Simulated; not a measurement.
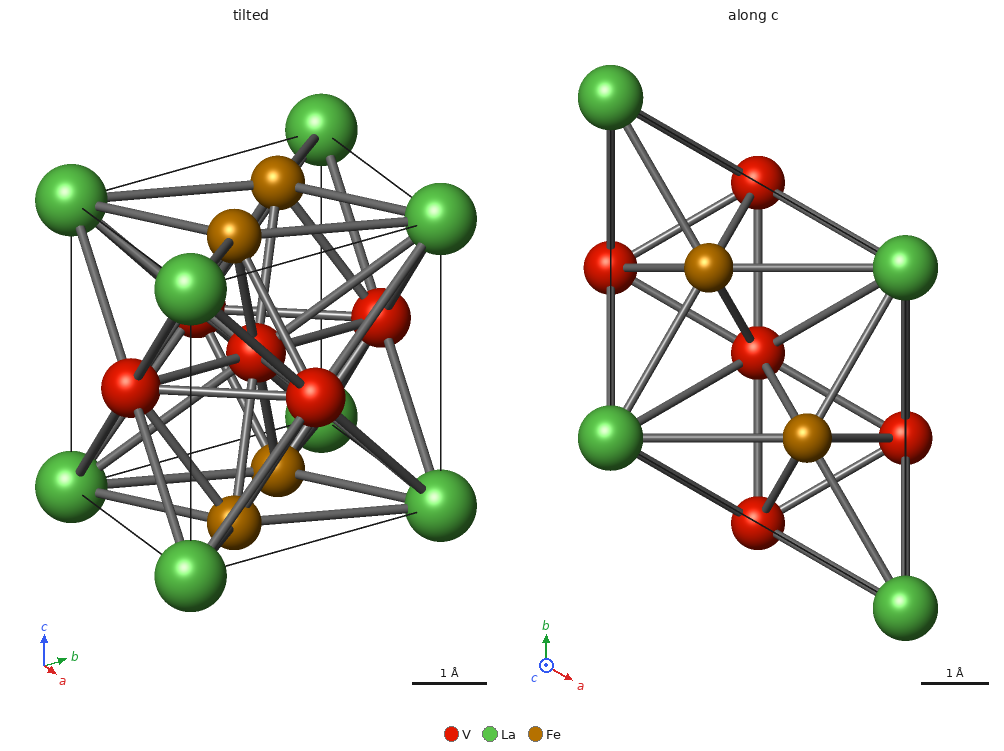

The figure gives a ball-and-stick picture of the atoms, viewed slightly off an axis and along the c axis. The conventional unit cell is drawn as a box. Cell: a = 5.12 Å, b = 5.12 Å, c = 4.02 Å, α = 90.00°, β = 90.00°, γ = 120.00°.

This is a generated cell, made by putting these elements into a known structure type (the compound may or may not exist in this form), not relaxed. It was run through an electronic-structure code as a DFT input.

Question: Give a description of the structure.

Answer: The stoichiometry is LaV₃Fe₂. It is primitive hexagonal, space group P6/mmm (No. 191). Prototype: CeCo₃B₂ type. There are 6 atoms in the cell: 1 La, 3 V, 2 Fe. Each V is bonded to four V, four La and four Fe (about 2.6 Å to V, 3.3 Å to La, 2.5 Å to Fe). La bonds to twelve V and six Fe (about 3.3 Å to V, 3.0 Å to Fe). The bonds build a three-dimensional framework.

Theory: DFT, PAW plane waves, r2SCAN+U, spin-orbit. Numerical settings: plane waves to 500 eV, k-grid 5×5×5, Fermi-Dirac smearing of 0.036 eV, U_eff = 1.39 eV on Fe d, U_eff = 4.29 eV on V d, spinor wavefunctions.

Question: Which atoms carry magnetic moments in this run, and how do they order?

Answer: The state reached is ferrimagnetic. Sizes: V 2.9 μB and Fe 2.3 μB; net moment 5.9 μB in the run's cell of 6 atoms.

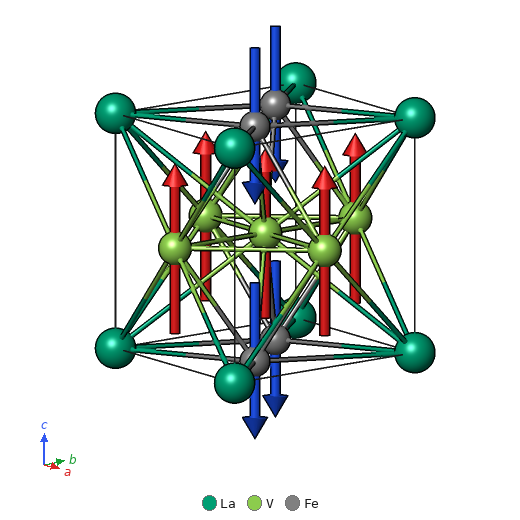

Site moments above 0.25 μB as arrows, small induced ones on non-metal atoms left out (red along the largest or up, blue against, purple across). The run's cell of 6 atoms is drawn.

Question: What is the band gap, if any?

Answer: A metal: bands cross the Fermi level.

Question: What charge does Bader's analysis assign to each element?

Answer: La +1.02 e; V +0.25 e; Fe -0.88 e.

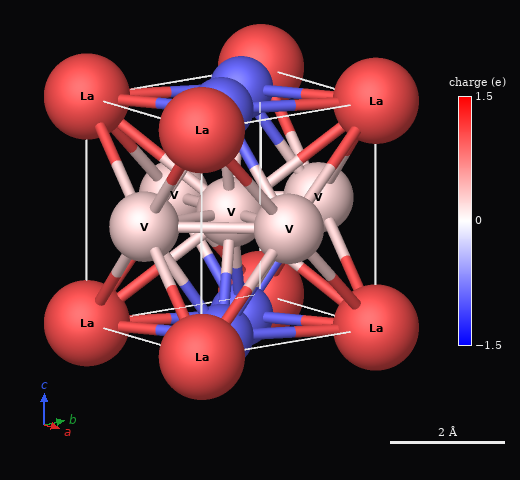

The atoms coloured by those charges. The run's cell of 6 atoms is drawn.

Question: Is this the optimised geometry for these settings?

Answer: No. The largest force is 0.04 eV/Å, on Fe. The pressure is 40.6 GPa, so the cell would expand.

The run behind this (6 atoms in its input) needed 6.3 min on 2 threads (processor not recorded). The program was a development build.
